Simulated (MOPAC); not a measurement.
# AsBr3 (SMILES Br[As](Br)Br): PM6-D3

Aim: the vertical ionisation energy of AsBr3 at PM6-D3, from 2 runs. 

Program for the calculation: MOPAC 23.2.5.

2 further runs of the same task are left out: 2 set aside as unsound or not needed.

## Step 1: The system as given

AsBr3: 4 atoms, total charge 0, spin state singlet. SMILES: `Br[As](Br)Br`. Geometry: optimised at PM6-D3.

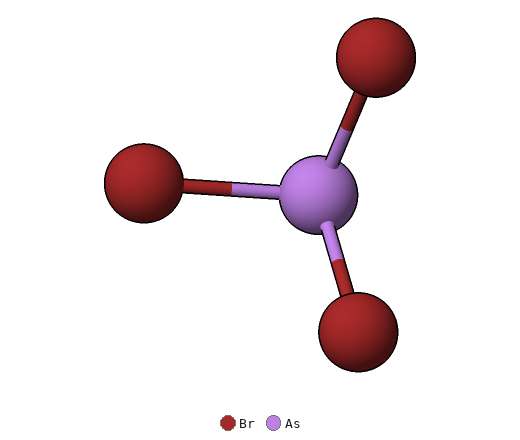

Viewed from a chosen angle; bromine red, arsenic purple.

## Step 2: Vibrational wavenumbers at PM6-D3

The input, run.mop:

```
PM6-D3 THERMO(298,398,100) FORCE AUX(PRECISION=9) THREADS=1

Br[As](Br)Br
Br 0.767500 1 0.505066 1 1.909085 1
As -0.685169 1 -0.138271 1 0.212712 1
Br 0.392596 1 -1.953922 1 -0.758936 1
Br -0.442777 1 1.544474 1 -1.372142 1
```

The run is started by

```
$ mopac run.mop
```

run.out (excerpt; [...] marks lines left out):

```text
MOPAC v23.2.5
PM6-D3 CALCULATION RESULTS
[...]
           Empirical Formula: Br3 As  =     4 atoms
      MOLECULAR POINT GROUP   :   C3v
[...]
 DIPOLE           X         Y         Z       TOTAL
 POINT-CHG.     1.179    -1.493     2.039     2.789
 HYBRID        -0.627     0.793    -1.083     1.482
 SUM            0.552    -0.700     0.955     1.307
          GRADIENT NORM =   0.04249
[...]
          ZERO POINT ENERGY       1.562 KCAL/MOL
[...]
 FREQUENCY            89.72         As2 -- Br4         +44.4% ( 92.9%)      0.0%
[...]
 FREQUENCY           119.86         As2 -- Br4         +33.3% ( 88.9%)      0.0%
[...]
 FREQUENCY           261.42         As2 -- Br4         +33.3% ( 63.9%)     63.6%
[...]
 FREQUENCY           265.91         As2 -- Br4         +46.9% ( 89.3%)     93.5%
[...]
   TEMP. (K)   PARTITION FUNCTION   H.O.F.    ENTHALPY  HEAT CAPACITY ENTROPY
                                   KCAL/MOL   CAL/MOLE    CAL/K/MOL  CAL/K/MOL
 298.00  VIB.     0.4913D+02                  2261.1290    11.0594    15.3268
         ROT.     0.4870D+06                   888.2803     2.9808    29.0052
         INT.     0.2392D+08                  3149.4093    14.0402    44.3319
         TRA.     0.5396D+28                  1480.4672     4.9680    43.1325
         TOT.                      -31.237    4629.8765    19.0082    87.4645
 298.00  VIB.     0.4913D+02                  2261.1290    11.0594    15.3268
         ROT.     0.4870D+06                   888.2803     2.9808    29.0052
[...]
           FORCE CONSTANT IN CARTESIAN COORDINATES (Millidynes/A)
    ATOM   CHEMICAL       X               Y               Z
   NUMBER   SYMBOL  FORCE CONSTANT  FORCE CONSTANT  FORCE CONSTANT
      1      Br        1.728200        0.139127        0.126499
      2      As        1.740621        1.688094        1.566833
      3      Br        0.250593        1.616741        0.126492
      4      Br        0.250906        0.309596        1.433325
[...]
 * JOB ENDED NORMALLY *
[...]
```

Wall time 0.12 s (1 thread of Arm Neoverse V1, shared host).

## Step 3: The doublet cation: the energy at PM6-D3

The input, run.mop:

```
UHF DOUBLET 1SCF DISP CHARGE=1 PM6-D3 THREADS=1 AUX(PRECISION=6)


Br     0.767500 1     0.505066 1     1.909085 1
As    -0.685169 1    -0.138271 1     0.212712 1
Br     0.392596 1    -1.953922 1    -0.758936 1
Br    -0.442777 1     1.544474 1    -1.372142 1
```

The run is started by

```
$ mopac run.mop
```

run.out (excerpt; [...] marks lines left out):

```text
MOPAC v23.2.5
PM6-D3 CALCULATION RESULTS
[...]
           Empirical Formula: Br3 As  =     4 atoms
      MOLECULAR POINT GROUP   :   C3v
[...]
     SCF FIELD WAS ACHIEVED
[...]
                              SUM =        194.78023 KCAL/MOL = FINAL HEAT OF FORMATION
          TOTAL ENERGY            =       -801.91041 EV
          ELECTRONIC ENERGY       =      -1821.45225 EV
          CORE-CORE REPULSION     =       1019.54184 EV
          COSMO AREA              =        143.95 SQUARE ANGSTROMS
          COSMO VOLUME            =        140.12 CUBIC ANGSTROMS
          IONIZATION POTENTIAL    =         15.239167 EV
          ALPHA SOMO LUMO (EV)    =        -15.239 -7.106
          BETA  SOMO LUMO (EV)    =        -15.543 -9.564
          NO. OF ALPHA ELECTRONS  =         13
          NO. OF BETA  ELECTRONS  =         12
          MOLECULAR WEIGHT        =        314.6336         POINT GROUP:  C3v
[...]
                             CARTESIAN COORDINATES
   1   Br        0.767500000     0.505066000     1.909085000
   2   As       -0.685169000    -0.138271000     0.212712000
   3   Br        0.392596000    -1.953922000    -0.758936000
   4   Br       -0.442777000     1.544474000    -1.372142000
           Empirical Formula: Br3 As  =     4 atoms
      MOLECULAR POINT GROUP   :   C3v
[...]
              NET ATOMIC CHARGES AND DIPOLE CONTRIBUTIONS
  ATOM NO.   TYPE          CHARGE      No. of ELECS.   s-Pop       p-Pop       d-Pop
    1         Br           0.054070        6.9459     1.97523     4.96505     0.00566
    2         As           0.837759        4.1622     1.62465     2.50656     0.03103
    3         Br           0.054046        6.9460     1.97523     4.96507     0.00565
    4         Br           0.054124        6.9459     1.97523     4.96499     0.00565
 DIPOLE           X         Y         Z       TOTAL
 POINT-CHG.    -2.662    -0.489     0.826     2.830
 HYBRID         0.790     0.145    -0.245     0.840
 SUM           -1.873    -0.344     0.581     1.990
[...]
                    (S**2)  =    0.802855
[...]
 * JOB ENDED NORMALLY *
[...]
```

Wall time 0.04 s (1 thread of Arm Neoverse V1, shared host).

## Step 4: Results

Level: PM6-D3.

```
                                          quantity           value
                  run 2, PM6-D3: heat of formation  -31.2 kcal/mol
         run 2, PM6-D3: lowest harmonic wavenumber         90 cm⁻¹
        run 2, PM6-D3: highest harmonic wavenumber        266 cm⁻¹
                  run 2, PM6-D3: zero-point energy      6.5 kJ/mol
                      doublet cation: total energy    -29.46966 Eh
        doublet cation: HOMO energy (over α and β)       -15.24 eV
        doublet cation: LUMO energy (over α and β)        -9.56 eV
                 doublet cation: dispersion energy    -6.59 kJ/mol
                 doublet cation: heat of formation  194.8 kcal/mol
                              doublet cation: ⟨S²⟩           0.803
vertical ionisation energy (to the doublet cation)        9.801 eV
```

Removing an electron at fixed nuclei costs 9.80 eV (226 kcal/mol). All 6 modes (run 2, PM6-D3) are real, so the shape is a minimum at this level.
